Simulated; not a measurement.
# KNb2W2: one candidate of a structure search, part 2 of 4

The task: take a trial cell of KNb2W2 to zero force and stress.

DFT PBE, scalar-relativistic, plane waves, PAW.

## 3. A loose first relaxation

File input.yaml:

```yaml
crystal:
  lattice:
    - [4.21432113, 0.0, 0.0]
    - [0.0, 4.21432113, 0.0]
    - [0.0, 0.0, 6.69936487]
  atoms:
    - { symbol: K, position: [0.5, 0.5, 0.5] }
    - { symbol: Nb, position: [0.0, 0.0, 0.5] }
    - { symbol: Nb, position: [0.5, 0.5, 0.0] }
    - { symbol: W, position: [0.0, 0.5, 0.0] }
    - { symbol: W, position: [0.5, 0.0, 0.0] }
basis:
  ecutwfc: 420
kpoints:
  mp_grid: { grid: [4, 4, 4] }
hamiltonian:
  xc: pbe
scf:
  occupations: { method: gaussian, width: 0.1 }
  lower_state_search: "off"
output:
  forces: true
  stress: true
  eigenvalues: true
relax:
  adjacent_minimum: "off"
  f_tol: 0.04
  max_steps: 70
  cell: { stress_tol: 0.4 }
```

On the command line:

```console
> dft run input.yaml --threads 1 --pin off --max-ram 2560MiB --backend cpu --events-out ev --progress --plain --runs-dir out
```

Output:

```text
Warning: RAYON_NUM_THREADS=1 ignored (pool sized by the plan → 1); use --threads N
Engine: dft, x86_64-unknown-linux-gnu
Pseudopotentials: kind: paw
Pseudopotential: K, paw, valence charge 9, recommended cutoff 420 eV (normal), K.paw
Pseudopotential: Nb, paw, valence charge 13, recommended cutoff 420 eV (normal), Nb.paw
Pseudopotential: W, paw, valence charge 14, recommended cutoff 420 eV (normal), W.paw
Functional definition: PBE
  parameter kappa = 0.804
  parameter beta = 0.06672455060314922
  exchange = pbe_x(kappa = kappa, mu = beta*pi^2/3)
  correlation = pbe_c(beta = beta)
Crystal: 5 atoms, lattice volume = 118.984 Å³
Basis set: ecut = 420 eV, 2291 PW (Γ), exchange–correlation on 60×60×90 points (8 copies of the dense FFT grid, shifted against one another)
Bands: 38, of which v1, the nominal top of the filled ones, is band 32 counted from 1 (31 counted from 0)
Symmetry: 16 space group operations
Space group: P4/mmm (ITA 123), of the structure as read, at distance tolerance 4.9e-5 Å
k-points: 18 of 64
Non-local potential: K, projectors of the file, l = 0: 3, l = 1: 2, l = 2: 2
Non-local potential: Nb, projectors of the file, l = 0: 3, l = 1: 2, l = 2: 2, l = 3: 1
Non-local potential: W, projectors of the file, l = 0: 3, l = 1: 2, l = 2: 2, l = 3: 1
PAW form: soft (Blöchl's): semilocal exchange-correlation on the pseudo side does not see the compensation charge
PAW one-centre angular grid: K, 110 points (default); XC on 64 Gauss nodes
PAW one-centre angular grid: Nb, 590 points (default); XC on 64 Gauss nodes
PAW one-centre angular grid: W, 590 points (default); XC on 64 Gauss nodes
Initial density: superposition of atomic densities (neutral atoms: chi_scale 0, normalization atom), corrected by the library's trained network
Initial wavefunctions: pseudopotential atomic-orbital guess
Functional: x = pbe(κ = 0.804, μ = 0.2195149727645171), c = pbe(β = 0.06672455060314922)
SCF iter   1: F=—  HF=-31393.792052 eV  |F-HF|=—  |Δ(HF+E_count)|=         —  Δρ=2.81e-2  dr2=3.96e0  ethr=1.77e-3  ⟨swp⟩=5.8  Hψ=2789  notcnv=0
preconditioner: auto → Kerker (q_TF=auto, 2.454 Å⁻¹)  [metal: Δε(μ)=0.010 eV  Ē_g=5.713 eV  σ=0.100 eV  W_gap=0.06  n_scr=36 (ndim 8)  ℏωp=18.3 eV  f_vac=0.000  D(μ)=12.35/eV (n_scr^D=160)]
SCF iter   2: F=—  HF=-31393.662072 eV  |F-HF|=—  |Δ(HF+E_count)|=   1.30e-1  Δρ=1.14e-2  dr2=6.62e-1  ethr=1.77e-3  ⟨swp⟩=1.2  Hψ=833  notcnv=0
SCF iter   3: F=—  HF=-31393.628096 eV  |F-HF|=—  |Δ(HF+E_count)|=   3.40e-2  Δρ=3.51e-3  dr2=4.53e-2  ethr=1.05e-3  ⟨swp⟩=1.4  Hψ=683  notcnv=0  defer=3
SCF iter   4: F=—  HF=-31393.625420 eV  |F-HF|=—  |Δ(HF+E_count)|=   2.68e-3  Δρ=1.28e-3  dr2=1.87e-3  ethr=7.19e-5  ⟨swp⟩=1.1  Hψ=678  notcnv=0  defer=4
SCF iter   5: F=—  HF=-31393.625484 eV  |F-HF|=—  |Δ(HF+E_count)|=   6.43e-5  Δρ=3.28e-4  dr2=1.85e-4  ethr=2.96e-6  ⟨swp⟩=2.1  Hψ=953  notcnv=0  defer=5
SCF iter   6: F=—  HF=-31393.625483 eV  |F-HF|=—  |Δ(HF+E_count)|=   1.45e-6  Δρ=1.20e-4  dr2=3.61e-5  ethr=2.94e-7  ⟨swp⟩=2.6  Hψ=1095  notcnv=0  defer=6
SCF iter   7: F=—  HF=-31393.625514 eV  |F-HF|=—  |Δ(HF+E_count)|=   3.17e-5  Δρ=3.09e-5  dr2=1.57e-6  ethr=5.72e-8  ⟨swp⟩=1.9  Hψ=769  notcnv=0  defer=13
SCF iter   8: F=—  HF=-31393.625514 eV  |F-HF|=—  |Δ(HF+E_count)|=   2.21e-7  Δρ=9.34e-6  dr2=2.08e-7  ethr=2.50e-9  ⟨swp⟩=2.2  Hψ=984  notcnv=0  defer=13
SCF iter   9: F=-31393.625514 eV  HF=-31393.625514 eV  |F-HF|=3.50e-8  |Δ(HF+E_count)|=   1.76e-8  Δρ=4.64e-6  dr2=4.49e-8  ethr=1.59e-10  ⟨swp⟩=7.9  Hψ=2444  notcnv=0
SCF 1 converged in 9 iterations: F = -31393.625514 eV  dr2 = 4.49e-8
relax step   1: F+E_penalty+E_count = -31393.62551400 eV  Δ(F+E_penalty+E_count) = +0.000e0 eV  max|allowed force component| = 3.710e-29 eV/Å  Δτ_max = 0.0000 Å  P = +27.701 GPa  Ω = 118.984 Å³  (9 SCF iters, dr2 threshold 1.00e-7 eV, accepted)
Crystal: 5 atoms, lattice volume = 128.042 Å³
Basis set: ecut = 420 eV, 2533 PW (Γ), exchange–correlation on 60×60×90 points (8 copies of the dense FFT grid, shifted against one another)
Initial density: handed on by an earlier stage of this run
Initial wavefunctions: those handed on with the density
iter 1 solved again at ethr=9.56e-4 eV; its pass at ethr=3.10e-3 eV (dr2=6.02e-1 eV) is discarded
SCF iter   1: F=—  HF=-31396.534202 eV  |F-HF|=—  |Δ(HF+E_count)|=         —  Δρ=1.39e-2  dr2=6.04e-1  ethr=9.56e-4  ⟨swp⟩=1.0  Hψ=3683  notcnv=0
preconditioner: auto → Kerker (q_TF=auto, 2.424 Å⁻¹)  [metal: Δε(μ)=0.039 eV  Ē_g=5.493 eV  σ=0.100 eV  W_gap=0.21  n_scr=36 (ndim 8)  ℏωp=17.7 eV  f_vac=0.000  D(μ)=10.33/eV (n_scr^D=122)]
SCF iter   2: F=—  HF=-31396.457692 eV  |F-HF|=—  |Δ(HF+E_count)|=   7.65e-2  Δρ=5.76e-3  dr2=8.77e-2  ethr=9.56e-4  ⟨swp⟩=1.8  Hψ=822  notcnv=0
SCF iter   3: F=—  HF=-31396.435732 eV  |F-HF|=—  |Δ(HF+E_count)|=   2.20e-2  Δρ=2.56e-3  dr2=1.78e-2  ethr=1.39e-4  ⟨swp⟩=2.0  Hψ=824  notcnv=0
SCF iter   4: F=—  HF=-31396.431596 eV  |F-HF|=—  |Δ(HF+E_count)|=   4.14e-3  Δρ=8.86e-4  dr2=1.39e-3  ethr=2.83e-5  ⟨swp⟩=2.0  Hψ=927  notcnv=0
SCF iter   5: F=—  HF=-31396.431435 eV  |F-HF|=—  |Δ(HF+E_count)|=   1.61e-4  Δρ=2.58e-4  dr2=1.73e-4  ethr=2.21e-6  ⟨swp⟩=2.0  Hψ=856  notcnv=0
SCF iter   6: F=—  HF=-31396.431456 eV  |F-HF|=—  |Δ(HF+E_count)|=   2.18e-5  Δρ=8.45e-5  dr2=1.22e-5  ethr=2.74e-7  ⟨swp⟩=2.1  Hψ=874  notcnv=0
SCF iter   7: F=—  HF=-31396.431456 eV  |F-HF|=—  |Δ(HF+E_count)|=   7.67e-7  Δρ=5.80e-5  dr2=4.00e-6  ethr=1.94e-8  ⟨swp⟩=2.0  Hψ=940  notcnv=0  defer=1
SCF iter   8: F=-31396.431455 eV  HF=-31396.431455 eV  |F-HF|=9.98e-8  |Δ(HF+E_count)|=   6.13e-7  Δρ=1.44e-5  dr2=3.40e-7  ethr=7.94e-10  ⟨swp⟩=4.8  Hψ=2703  notcnv=0
SCF 2 converged in 8 iterations: F = -31396.431455 eV  dr2 = 3.40e-7
relax step   2: F+E_penalty+E_count = -31396.43145501 eV  Δ(F+E_penalty+E_count) = -2.806e0 eV  max|allowed force component| = 2.651e-29 eV/Å  Δτ_max = 0.0000 Å  P = +9.602 GPa  Ω = 128.042 Å³  energy of the carried Pulay correction = -1.597e-3 eV  (8 SCF iters, dr2 threshold 5.00e-7 eV, accepted)
Crystal: 5 atoms, lattice volume = 128.376 Å³
Basis set: ecut = 420 eV, 2485 PW (Γ), exchange–correlation on 60×60×90 points (8 copies of the dense FFT grid, shifted against one another)
iter 1 solved again at ethr=9.81e-4 eV; its pass at ethr=3.10e-3 eV (dr2=6.18e-1 eV) is discarded
SCF iter   1: F=—  HF=-31397.781033 eV  |F-HF|=—  |Δ(HF+E_count)|=         —  Δρ=1.26e-2  dr2=6.22e-1  ethr=9.81e-4  ⟨swp⟩=1.0  Hψ=3719  notcnv=0
preconditioner: auto → Kerker (q_TF=auto, 2.423 Å⁻¹)  [metal: Δε(μ)=0.018 eV  Ē_g=5.409 eV  σ=0.100 eV  W_gap=0.10  n_scr=28 (ndim 8)  ℏωp=17.6 eV  f_vac=0.000  D(μ)=10.58/eV (n_scr^D=122)]
SCF iter   2: F=—  HF=-31397.742108 eV  |F-HF|=—  |Δ(HF+E_count)|=   3.89e-2  Δρ=5.16e-3  dr2=8.54e-2  ethr=9.81e-4  ⟨swp⟩=1.1  Hψ=685  notcnv=0
SCF iter   3: F=—  HF=-31397.734820 eV  |F-HF|=—  |Δ(HF+E_count)|=   7.29e-3  Δρ=1.76e-3  dr2=5.53e-3  ethr=1.36e-4  ⟨swp⟩=1.2  Hψ=688  notcnv=0
SCF iter   4: F=—  HF=-31397.734245 eV  |F-HF|=—  |Δ(HF+E_count)|=   5.75e-4  Δρ=6.74e-4  dr2=7.60e-4  ethr=8.78e-6  ⟨swp⟩=2.0  Hψ=823  notcnv=0
SCF iter   5: F=—  HF=-31397.734142 eV  |F-HF|=—  |Δ(HF+E_count)|=   1.03e-4  Δρ=1.93e-4  dr2=9.32e-5  ethr=1.21e-6  ⟨swp⟩=2.1  Hψ=880  notcnv=0
SCF iter   6: F=—  HF=-31397.734193 eV  |F-HF|=—  |Δ(HF+E_count)|=   5.12e-5  Δρ=8.93e-5  dr2=2.02e-5  ethr=1.48e-7  ⟨swp⟩=2.0  Hψ=822  notcnv=0
SCF iter   7: F=—  HF=-31397.734192 eV  |F-HF|=—  |Δ(HF+E_count)|=   7.98e-7  Δρ=1.76e-5  dr2=6.82e-7  ethr=3.21e-8  ⟨swp⟩=2.0  Hψ=748  notcnv=0
SCF iter   8: F=-31397.734192 eV  HF=-31397.734192 eV  |F-HF|=1.58e-8  |Δ(HF+E_count)|=   2.73e-8  Δρ=4.94e-6  dr2=4.45e-8  ethr=7.94e-10  ⟨swp⟩=5.0  Hψ=2326  notcnv=0
the search or the solves at the SCF's close seem to have found levels that the self-consistency loop had missed (the run counts 1). By its estimate they hold under 1e-12 electrons; where the run keeps them, the occupations were computed again with them
SCF 3 converged in 8 iterations: F = -31397.734192 eV  dr2 = 4.45e-8
relax step   3: F+E_penalty+E_count = -31397.73419234 eV  Δ(F+E_penalty+E_count) = -1.303e0 eV  max|allowed force component| = 1.712e-29 eV/Å  Δτ_max = 0.0000 Å  P = +3.055 GPa  Ω = 128.376 Å³  energy of the carried Pulay correction = -1.615e-3 eV  (8 SCF iters, dr2 threshold 5.00e-7 eV, accepted)
[... 12 lines left out ...]
relax step   4: F+E_penalty+E_count = -31398.56119746 eV  Δ(F+E_penalty+E_count) = -8.270e-1 eV  max|allowed force component| = 1.396e-29 eV/Å  Δτ_max = 0.0000 Å  P = +0.223 GPa  Ω = 125.849 Å³  energy of the carried Pulay correction = -1.137e-3 eV  (7 SCF iters, dr2 threshold 5.00e-7 eV, accepted)
[... 12 lines left out ...]
relax step   5: F+E_penalty+E_count = -31399.13599326 eV  Δ(F+E_penalty+E_count) = -5.748e-1 eV  max|allowed force component| = 3.189e-28 eV/Å  Δτ_max = 0.0000 Å  P = -0.756 GPa  Ω = 121.841 Å³  energy of the carried Pulay correction = -3.855e-4 eV  (7 SCF iters, dr2 threshold 5.00e-7 eV, accepted)
[... 13 lines left out ...]
relax step   6: F+E_penalty+E_count = -31399.49044232 eV  Δ(F+E_penalty+E_count) = -3.544e-1 eV  max|allowed force component| = 1.026e-29 eV/Å  Δτ_max = 0.0000 Å  P = -0.083 GPa  Ω = 116.390 Å³  energy of the carried Pulay correction = +6.626e-4 eV  (7 SCF iters, dr2 threshold 5.00e-7 eV, accepted)
[... 12 lines left out ...]
relax step   7: F+E_penalty+E_count = -31399.59611952 eV  Δ(F+E_penalty+E_count) = -1.057e-1 eV  max|allowed force component| = 1.483e-28 eV/Å  Δτ_max = 0.0000 Å  P = -0.727 GPa  Ω = 113.870 Å³  energy of the carried Pulay correction = +1.176e-3 eV  (7 SCF iters, dr2 threshold 5.00e-7 eV, accepted)
[... 11 lines left out ...]
relax step   8: F+E_penalty+E_count = -31399.59916813 eV  Δ(F+E_penalty+E_count) = -3.049e-3 eV  max|allowed force component| = 5.680e-30 eV/Å  Δτ_max = 0.0000 Å  P = +0.398 GPa  Ω = 111.927 Å³  energy of the carried Pulay correction = +1.563e-3 eV  (6 SCF iters, dr2 threshold 5.00e-7 eV, accepted)
[... 10 lines left out ...]
relax step   9: F+E_penalty+E_count = -31399.60015946 eV  Δ(F+E_penalty+E_count) = -9.913e-4 eV  max|allowed force component| = 5.049e-30 eV/Å  Δτ_max = 0.0000 Å  P = -0.015 GPa  Ω = 112.635 Å³  energy of the carried Pulay correction = +1.421e-3 eV  (6 SCF iters, dr2 threshold 5.00e-7 eV, accepted)
Basis set: ecut = 420 eV, 2177 PW (Γ), exchange–correlation on 64×64×72 points (8 copies of the dense FFT grid, shifted against one another)
Initial wavefunctions: pseudopotential atomic-orbital guess (no wavefunctions were taken with the density)
iter 1 solved again at ethr=4.95e-7 eV; its pass at ethr=3.10e-3 eV (dr2=3.12e-4 eV) is discarded
SCF iter   1: F=—  HF=-31399.608181 eV  |F-HF|=—  |Δ(HF+E_count)|=         —  Δρ=3.36e-4  dr2=1.43e-5  ethr=4.95e-7  ⟨swp⟩=3.0  Hψ=4275  notcnv=0
preconditioner: auto → Kerker (q_TF=auto, 2.476 Å⁻¹)  [metal: Δε(μ)=0.005 eV  Ē_g=5.588 eV  σ=0.100 eV  W_gap=0.03  n_scr=26 (ndim 8)  ℏωp=18.8 eV  f_vac=0.000  D(μ)=9.14/eV (n_scr^D=94)]
SCF iter   2: F=—  HF=-31399.608136 eV  |F-HF|=—  |Δ(HF+E_count)|=   4.57e-5  Δρ=1.76e-4  dr2=3.82e-6  ethr=2.28e-8  ⟨swp⟩=2.0  Hψ=1020  notcnv=0
SCF iter   3: F=—  HF=-31399.608177 eV  |F-HF|=—  |Δ(HF+E_count)|=   4.15e-5  Δρ=1.69e-5  dr2=3.19e-7  ethr=6.06e-9  ⟨swp⟩=2.0  Hψ=1218  notcnv=0
SCF iter   4: F=—  HF=-31399.608177 eV  |F-HF|=—  |Δ(HF+E_count)|=   8.77e-8  Δρ=5.35e-6  dr2=2.49e-8  ethr=5.06e-10  ⟨swp⟩=1.9  Hψ=725  notcnv=0
iter 5 did not close the SCF: its close was put off for the readings that it lacked (scf_convergence_deferred on its scf_iter line)
SCF iter   5: F=-31399.608177 eV  HF=-31399.608177 eV  |F-HF|=1.09e-10  |Δ(HF+E_count)|=   8.77e-9  Δρ=9.33e-7  dr2=9.68e-10  ethr=3.96e-11  ⟨swp⟩=2.3  Hψ=916  notcnv=0
SCF iter   6: F=-31399.608177 eV  HF=-31399.608177 eV  |F-HF|=1.46e-11  |Δ(HF+E_count)|=  2.26e-10  Δρ=1.93e-7  dr2=5.09e-11  ethr=1.54e-12  ⟨swp⟩=2.2  Hψ=2143  notcnv=0
SCF 10 converged in 6 iterations: F = -31399.608177 eV  dr2 = 5.09e-11
relax step  10: F+E_penalty+E_count = -31399.60817732 eV  Δ(F+E_penalty+E_count) = -8.018e-3 eV  max|allowed force component| = 2.524e-29 eV/Å  Δτ_max = 0.0000 Å  P = +0.106 GPa  Ω = 112.635 Å³  stress off target by 1.95e-1 GPa  SCF on the basis re-selected at this cell (its energy is not comparable with the rows above)  (6 SCF iters)
basis re-selected at this cell: Δ(F+E_penalty+E_count) = -8.018e-3 eV, ΔP = +0.121 GPa vs the last step (what re-selecting the basis moved, of the pressure what is left beyond the Pulay correction that the steps carried, after the strain that the cell walked since its last selection, with what the two solves' SCF thresholds leave and, on support functions, any second-order correction that the steps lacked; it is no measure of the basis error at this ecutwfc). The dense FFT grid was sized anew with the basis: this SCF ran on 32×32×36 points, the steps before it on 30×30×45, so part of this shift can come from that change (see relax.cell in the input reference). This SCF's stress stands 1.95e-1 GPa from its target on what of the cell is left free (relax.cell.stress_tol is 4.00e-1 GPa) and its largest allowed force component is 2.52e-29 eV/Å (relax.f_tol is 4.00e-2 eV/Å): within both
SCF converged after 6 iterations
Free energy (F): -31399.608177 eV
Harris-Foulkes:  -31399.608177 eV  (|F-HF|=1.46e-11)
Internal energy: -31399.562459 eV  (E = F + TS)
E sigma→0 (E₀):  -31399.585318 eV
Entropy (-TS):   -0.045719 eV (-9.144 meV/atom)
Fermi energy:    13.269589 eV
--- Per-component energies (eV) ---
  E_band       = -714.984834
  E_kinetic    = 1939.238077
  E_local      = -4568.817060  (includes V_loc(G=0)·N_el)
  E_nonlocal   = 267.414678
  E_hartree    = 1601.482380
  E_xc         = -1011.720728
  E_vxc        = -1057.595980  (∫ρ·V_xc dr)
  E_paw        = -24057.325591  (= ΣΔE_a)
  E_vpaw       = -498.189020  (= ΣTr[D̂ρ^β])
  E_aug_tail   = -0.000109  (compensation charges beyond the density's cutoff)
  E_ewald      = -5569.834104
  E_smearing   = -0.045719  (= −TS)
  E_closure    = -0.000000  (closes the sum)
  Σ components = -31399.608177   (vs F -31399.608177, Δ=0.00e0)
--- Forces (eV/Å), atoms counted from 1 ---
  atom   1  K      0.00000000     0.00000000     0.00000000
  atom   2  Nb     0.00000000     0.00000000     0.00000000
  atom   3  Nb     0.00000000     0.00000000     0.00000000
  atom   4  W      0.00000000     0.00000000     0.00000000
  atom   5  W     -0.00000000     0.00000000     0.00000000
  max |Σ_I F_I| component: 3.94e-29 eV/Å
--- Stress (GPa, compression-positive) ---
        0.194623       0.000000       0.000000
        0.000000       0.194623       0.000000
        0.000000       0.000000      -0.070877
  P = ⅓ Tr σ = 0.1061 GPa (1.061 kbar)
--- Band table (eV; the first three rows and the last of 18) ---
  k-point 0: bands = ["-60.7543", "-60.7451", "-42.4494", "-41.4399", "-25.5289", "-25.5289", "-24.9396", "-24.9396", "-24.8614", "-24.8312", "-18.4382", "-18.4382", "-18.4063", "-17.8701", "-17.4056", "-17.3757", "-17.3757", "-1.2960", "-0.7685", "-0.7685", "7.2510", "8.4759", "8.7509", "9.4032", "9.4032", "9.9203", "10.8731", "11.0236", "12.4435", "12.4435", "13.3965", "13.4543", "14.8804", "14.9395", "15.1953", "15.4178", "15.4240", "15.4240"]
  k-point 1: bands = ["-60.7543", "-60.7451", "-42.4494", "-41.4397", "-25.5288", "-25.5288", "-24.9396", "-24.9396", "-24.8617", "-24.8315", "-18.4385", "-18.4385", "-18.4079", "-18.2823", "-17.3753", "-17.3753", "-16.9167", "-1.6345", "-0.7990", "-0.7990", "7.5596", "8.5135", "8.7675", "9.7004", "9.7004", "10.0753", "11.0422", "11.4508", "12.5855", "12.5855", "13.2686", "13.4010", "14.1298", "14.1298", "14.1652", "14.6718", "15.1670", "15.4187"]
  k-point 2: bands = ["-60.7543", "-60.7451", "-42.4494", "-41.4395", "-25.5287", "-25.5287", "-24.9395", "-24.9395", "-24.8621", "-24.8318", "-18.5031", "-18.4388", "-18.4388", "-18.4094", "-17.3749", "-17.3749", "-16.6173", "-1.9556", "-0.8291", "-0.8291", "7.9196", "8.5524", "8.7824", "10.0604", "10.0604", "10.6052", "10.6774", "12.2300", "12.6939", "12.6939", "12.8141", "13.1423", "13.4817", "13.4817", "13.6343", "13.6540", "15.4195", "16.4370"]
  k-point 17: bands = ["-60.7493", "-60.7493", "-42.4492", "-41.4725", "-25.2578", "-25.2536", "-25.0090", "-24.8894", "-24.8434", "-24.8434", "-18.5246", "-18.4404", "-18.4404", "-18.4071", "-17.8873", "-17.8873", "-16.6212", "-1.9370", "-0.8520", "-0.8520", "9.9553", "9.9553", "10.6384", "10.9771", "11.2659", "12.3142", "12.3142", "12.6898", "12.6898", "13.0343", "13.3528", "13.5694", "13.5694", "13.6940", "13.7083", "13.7949", "13.9784", "15.1043"]
--- Relaxed structure (9 steps of the walk, 9 accepted, 1 SCFs on fresh bases) ---
  F+E_penalty+E_count = -31399.60817732 eV   max|allowed force component| = 2.524e-29 eV/Å   (the final SCF, on the basis selected at the relaxed cell)
  cell:  # Å, volume = 112.6347 Å³
    - [4.773070893128147, 9.488691531246244e-34, 0.0]
    - [9.488691531246244e-34, 4.773070893128147, 0.0]
    - [0.0, 0.0, 4.943975945991953]
  atoms:
    - { symbol: K, position: [0.5, 0.5, 0.49999999999999994] }
    - { symbol: Nb, position: [-5.416892250670779e-34, 4.715956039897876e-35, 0.49999999999999994] }
    - { symbol: Nb, position: [0.5, 0.5, 0.0] }
    - { symbol: W, position: [3.721810170091613e-34, 0.5, 0.0] }
    - { symbol: W, position: [0.5, -1.6698334710512918e-35, 0.0] }
```

Run time: 45 s. Hardware: 1 thread of Intel Xeon 6975P-C (Granite Rapids), shared host; peak memory 0.49 GiB.

Relaxation path:

| step | energy from step 1 (eV/cell) | largest force component (eV/Å) | pressure (GPa) | volume (Å³) |
| --- | --- | --- | --- | --- |
| 1 | 0.0000 | 0.0000 | 27.70 | 118.98 |
| 2 | -2.8059 | 0.0000 | 9.60 | 128.04 |
| 3 | -4.1087 | 0.0000 | 3.06 | 128.38 |
| 4 | -4.9357 | 0.0000 | 0.22 | 125.85 |
| 5 | -5.5105 | 0.0000 | -0.76 | 121.84 |
| 6 | -5.8649 | 0.0000 | -0.08 | 116.39 |
| 7 | -5.9706 | 0.0000 | -0.73 | 113.87 |
| 8 | -5.9737 | 0.0000 | 0.40 | 111.93 |
| 9 | -5.9746 | 0.0000 | -0.01 | 112.63 |
| 10 | -5.9827 | 0.0000 | 0.11 | 112.63 |

Step 1 is the start. Step 10 repeats the geometry before it on a plane-wave basis chosen anew for that cell, so its energy need not be comparable with the rows above.

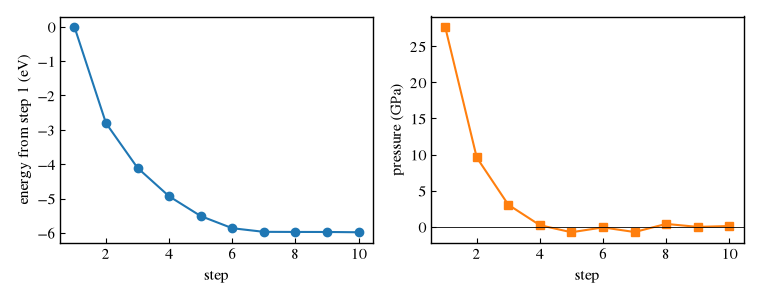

Energy and pressure along the relaxation.

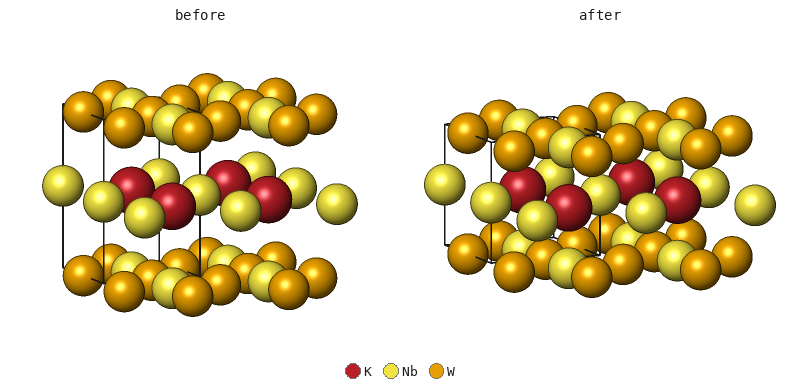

The structure before (left) and after (right) the relaxation, drawn at the same scale.

|  | before | after | change |
| --- | --- | --- | --- |
| a (Å) | 4.214 | 4.773 | +13.3 % |
| b (Å) | 4.214 | 4.773 | +13.3 % |
| c (Å) | 6.699 | 4.944 | -26.2 % |
| volume (Å³/atom) | 23.80 | 22.53 | -5.3 % |
| shortest distance (Å) | 2.107 | 2.387 | +13.3 % |
| space group (0.01 Å) | P4/mmm | P4/mmm | same |

Forces and stress were held to the start's 16 operations: a distortion of lower symmetry was not tested.

(Continued in part 3 of 4.)
